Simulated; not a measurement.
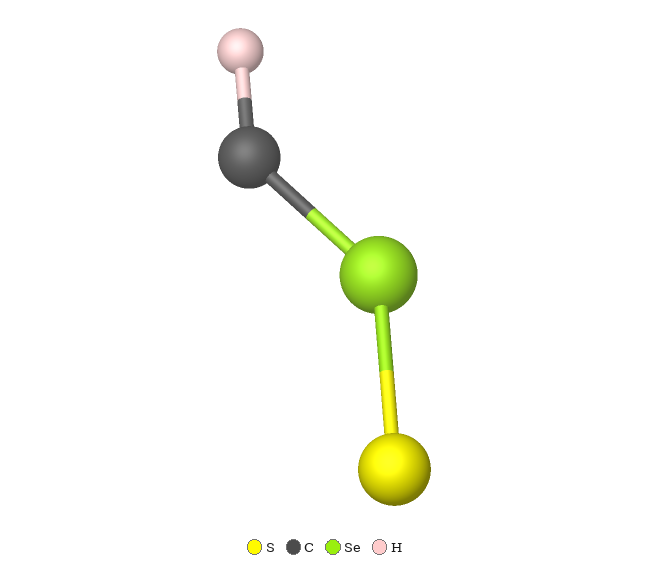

A ball-and-stick model of a molecule.

The species has charge +1 and is a spin singlet. The geometry was computed by an optimisation with PBE0-D4/def2-TZVP. No frequency run is at hand to confirm it as a minimum.

**Give the formula.**

CHSSe(+), 4 atoms: 1 carbon, 1 hydrogen, 1 sulfur and 1 selenium.

**What is the point group of this geometry?**

Cs.

**How many atoms are distinct by symmetry?**

4: 1 S, 1 C, 1 Se, 1 H.

**Count the bonded pairs by element.**

1 S–Se, 1 C–Se, 1 C–H. Sticks follow a distance rule.

Timing: a run of the PBE0-D4/def2-TZVP calculation behind this (4 atoms in its input) needed 14 s on 2 threads of Arm Neoverse V2. The host was shared, and the program was a development build.
